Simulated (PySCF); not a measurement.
# C$_{5}$H$_{5}$, charge +1, SMILES `C1=C[CH+]C=C1`: electronic structure

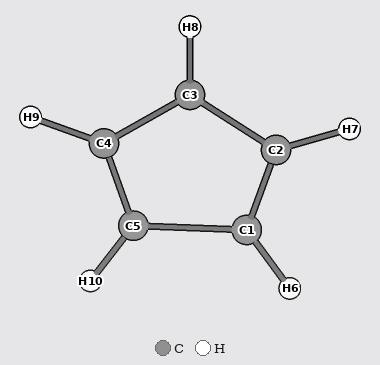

The molecule, with its atoms numbered as below. No frequency check shows the geometry to be a minimum.

Cartesian coordinates (Å):

```
C1      -0.7776    0.9374    0.0000
C2      -1.1795   -0.3500    0.0000
C3       0.0004   -1.1715    0.0000
C4       1.1796   -0.3493    0.0000
C5       0.7770    0.9379    0.0000
H6      -1.3665    1.8392    0.0000
H7      -2.1865   -0.7264    0.0000
H8       0.0008   -2.2546    0.0000
H9       2.1869   -0.7251    0.0000
H10      1.3653    1.8400    0.0000
```

## 1. Bonding charge

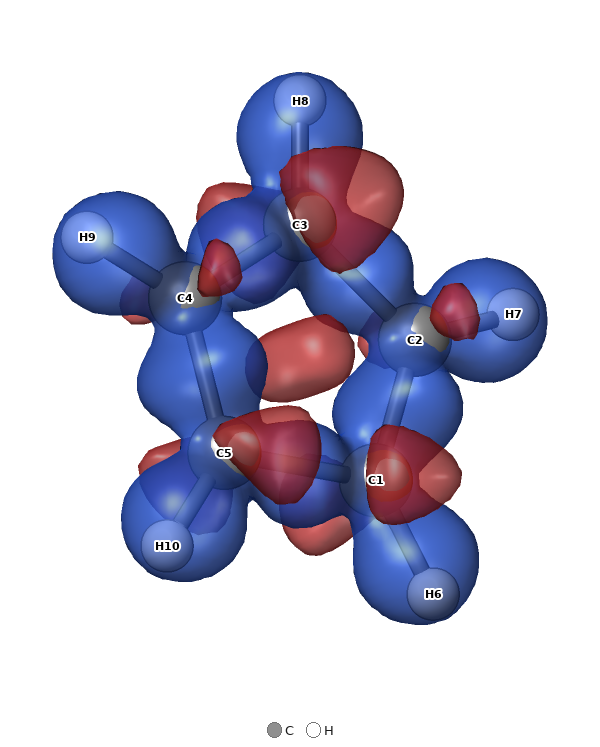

Deformation density (molecule less spherical, spin-averaged free atoms at the same positions), surfaces at ±0.1 e/Å³; blue: gain, red: loss.

Level of theory: PBE/def2-TZVP (PySCF), at a geometry from GFN2-xTB. This is a single-reference result, which may miss multireference character in this system.

> How much density has each bond gained at its critical point, relative to the free atoms?

C3–H8: +0.82 e/Å³ at the bond critical point (bond length 1.08 Å, Mayer order 0.9). C1–H6 and C5–H10: +0.80 e/Å³ at the bond critical point (bond length 1.08 Å, Mayer order 0.9). C2–H7 and C4–H9: +0.77 e/Å³ at the bond critical point (bond length 1.07 Å, Mayer order 0.9). C1–C2 and C4–C5: +0.73 e/Å³ at the bond critical point (bond length 1.35 Å, Mayer order 1.8). C3–C4 and C2–C3: +0.59 e/Å³ at the bond critical point (bond length 1.44 Å, Mayer order 1.2). C1–C5: +0.47 e/Å³ at the bond critical point (bond length 1.55 Å, Mayer order 0.9). In all, 2.2 electrons gather in the regions of gain relative to the promolecule of neutral atoms (the regions of loss give up this much and the cation's charge besides).

> Where do the Hirshfeld charges lie?

The highest Hirshfeld charge is on C3 (+0.20 e), the lowest on C2 and C4 (0.00 e).

```json
{"atom": "C1", "charge (e)": "+0.11"}
{"atom": "C2", "charge (e)": "0.00"}
{"atom": "C3", "charge (e)": "+0.20"}
{"atom": "C4", "charge (e)": "0.00"}
{"atom": "C5", "charge (e)": "+0.11"}
{"atom": "H6", "charge (e)": "+0.12"}
{"atom": "H7", "charge (e)": "+0.10"}
{"atom": "H8", "charge (e)": "+0.13"}
{"atom": "H9", "charge (e)": "+0.10"}
{"atom": "H10", "charge (e)": "+0.12"}
```

## 2. Local ionisation energy

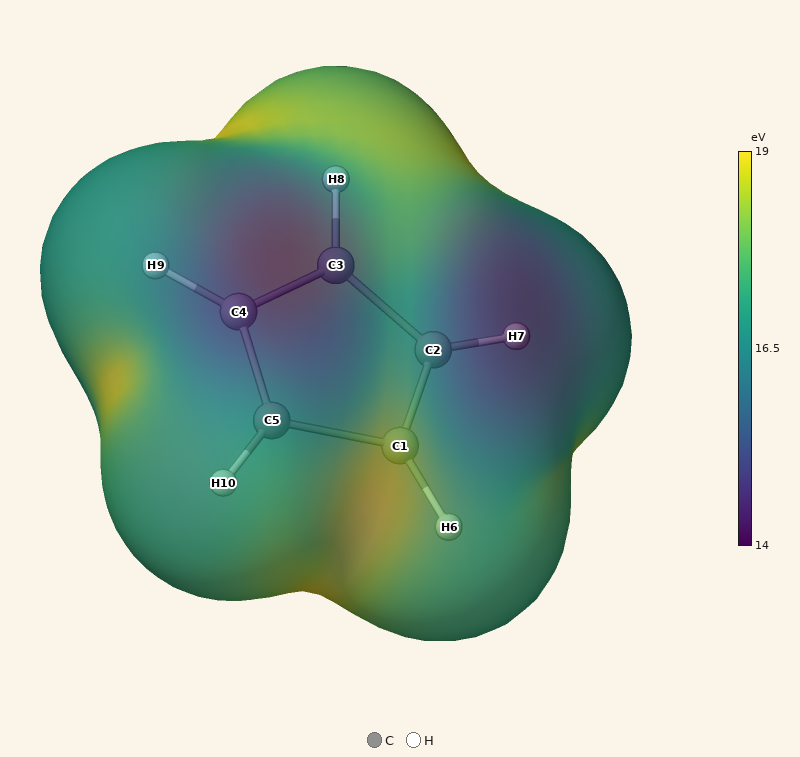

Average local ionisation energy on the surface of electron density 0.001 a.u.

> Locate the minima of the map.

The lowest value is 14.1 eV, off the molecular plane, over C4 (2.0 Å), and at like points elsewhere. Further minima include 17.6 eV, 1.3 Å from H8. For comparison, the highest occupied orbital lies at −12.0 eV.

## 3. In an electric field

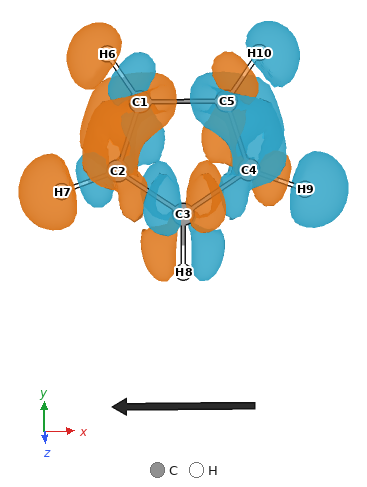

Change of the electron density in a uniform field of 0.21 V/Å along −x (arrow), surfaces at ±0.002 e/Å³ (light blue: gain, orange: loss).

Method: B3LYP/def2-SVPD; geometry: GFN2-xTB; program: PySCF.

The field was applied in both directions; the picture shows the one opposite to the script's first.

> What dipole is induced, and what polarisability does it imply?

The induced dipole is 0.55 D (along the field); α along this axis, from the fields in both directions, is 54 bohr³ (8.0 Å³).

## 4. Localised orbitals

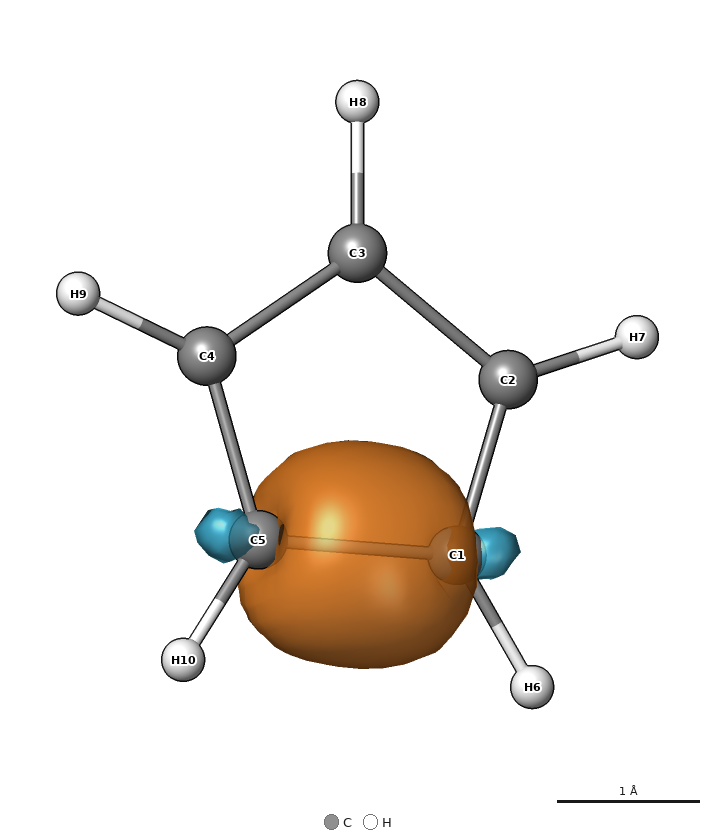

Intrinsic bond orbitals (IBO), occupied; each surface holds about 70 % of the orbital's density. Energies are diagonal elements of the Fock matrix.

Computed with PySCF, PBE0/def2-SVP, geometry: GFN2-xTB.

> What does this orbital represent?

σ bond C5–C1 (C5 49 %, C1 49 %; −21.6 eV).

> How do all the valence pairs divide up?

12 pairs: 10 σ bonds and 2 delocalised π orbitals.

The PySCF runs shown took 19 s, 23 s and 5 s on 1 thread of Intel(R) Xeon(R) 6975P-C (Granite Rapids) (shared host).
